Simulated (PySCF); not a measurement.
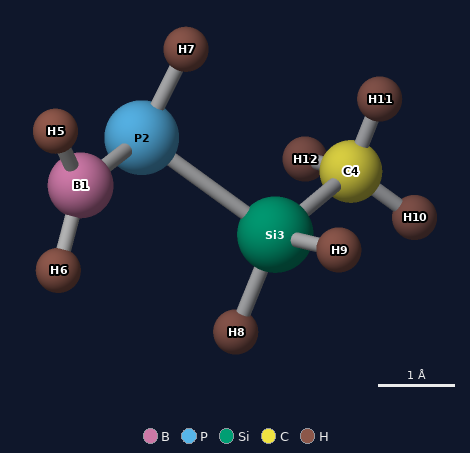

Fig. 1: The structure as given in the input (ball-and-stick view, seen at a tilt; atoms are numbered from 1 in the order of the input). Bond lengths as drawn: B–H 1.17 Å, B–P 1.82 Å, C–H 1.09 Å, C–Si 1.90 Å, H–P 1.38 Å, H–Si 1.47 Å and P–Si 2.23 Å.

NMR shielding calculation, with input and output: CH8BPSi

The run: NMR shielding calculation of CH8BPSi, SMILES BP[SiH2]C. Method and program: GIAO PBE0/pcSseg-1 NMR shielding, non-relativistic, gas phase (PySCF 2.14.0).

The geometry comes from this level: GFN2-xTB. It belongs to a series of runs on one base structure; here: PBE0/pcSseg-1; aux def2-qzvpp-jkfit; conv 1e-07. Figures and captions count atoms from 1; the log counts them from 0 in places.

### The input
```
{"job": {"kind": "nmr", "xc": "PBE0", "basis": "pcSseg-1", "pop": true, "scf": {"aux": "def2-qzvpp-jkfit", "conv": 1e-07}}, "charge": 0, "multiplicity": 1}
B      2.642902    -0.155957     0.542267
P      1.041722     0.664512     0.843129
Si    -0.542856    -0.630195    -0.048006
C     -2.159210     0.365279    -0.003760
H      3.558847     0.440658     0.129244
H      2.765154    -1.264610     0.898039
H      1.046348     1.738679    -0.021180
H     -0.621947    -1.819929     0.806352
H     -0.250606    -1.049658    -1.429414
H     -2.992758    -0.232837    -0.357521
H     -2.099449     1.252684    -0.627622
H     -2.386947     0.690689     1.007163
```

The first line tells a small driver script what to run in PySCF; the rest is the geometry in Å.

Hardware: 1 CPU thread, shared host.

Command:
```bash
OMP_NUM_THREADS=1 python <driver script> task.json out
```

### Output
```
final grid: 89248 points
cycle   1  E = -698.1970218750  dE =  2.287e-02  |g| = 3.224e-01  |ddm| = 2.919e+00
cycle   2  E = -698.1945289966  dE =  2.493e-03  |g| = 3.384e-01  |ddm| = 6.185e-01
cycle   3  E = -698.2264910281  dE = -3.196e-02  |g| = 2.353e-02  |ddm| = 3.201e-01
cycle   4  E = -698.2266311765  dE = -1.401e-04  |g| = 1.189e-02  |ddm| = 4.592e-02
cycle   5  E = -698.2266733042  dE = -4.213e-05  |g| = 1.634e-03  |ddm| = 1.835e-02
cycle   6  E = -698.2266739730  dE = -6.688e-07  |g| = 4.245e-04  |ddm| = 2.891e-03
cycle   7  E = -698.2266740374  dE = -6.439e-08  |g| = 1.033e-04  |ddm| = 7.743e-04
converged SCF energy = -698.2266740374

GIAO shielding tensors (ppm)
atom      isotropic    diamagn.    paramagn.     s11        s22        s33       span
  0 B       15.913     196.329    -180.416    -93.039     -6.827    147.606    240.645
  1 P      474.840     971.401    -496.561    306.773    509.689    608.059    301.286
  2 Si     403.605     880.803    -477.198    368.117    403.489    439.209     71.092
  3 C      191.392     253.363     -61.970    184.792    192.176    197.209     12.418
  4 H       23.022      29.212      -6.191     13.811     27.009     28.245     14.434
  5 H       23.389      29.735      -6.346     13.546     27.367     29.255     15.710
  6 H       28.749      32.719      -3.971     23.746     27.384     35.116     11.370
  7 H       27.005      29.976      -2.971     23.706     25.072     32.237      8.531
  8 H       27.048      30.030      -2.983     22.980     25.781     32.382      9.402
  9 H       31.319      29.171       2.148     26.440     27.955     39.562     13.121
 10 H       31.422      31.205       0.216     26.784     29.385     38.095     11.311
 11 H       31.323      30.489       0.833     26.958     28.943     38.066     11.108
```

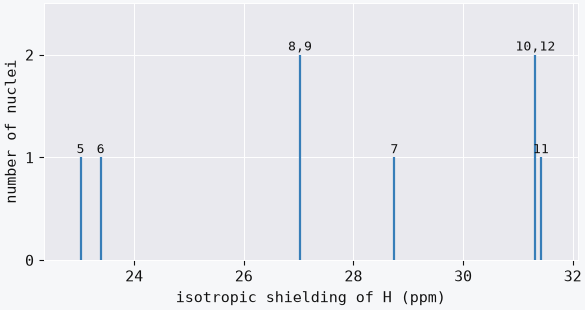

Fig. 2: Isotropic shieldings of the hydrogen nuclei in this fixed geometry, labelled by atom number; shielding grows to the right, so chemical shift grows to the left. The least shielded is H5 (23.0 ppm), the most shielded H11 (31.4 ppm).

### Key numbers

- outcome: converged
- total energy: −698.226674 hartree
- HOMO: −7.38 eV
- LUMO: −1.64 eV
- dipole moment: 1.69 D
- isotropic shielding, B: 15.9 ppm
- isotropic shielding, P: 474.8 ppm
- isotropic shielding, Si: 403.6 ppm
- isotropic shielding, C: 191.4 ppm
- isotropic shielding, H: 23.0 to 31.4 ppm
- wall time: 13 s
- peak memory: 0.55 GiB

Settings chosen away from the usual ones: PBE0/pcSseg-1; aux def2-qzvpp-jkfit; conv 1e-07.

Hardware: one thread of Arm Neoverse N1. The machine was shared with other jobs.
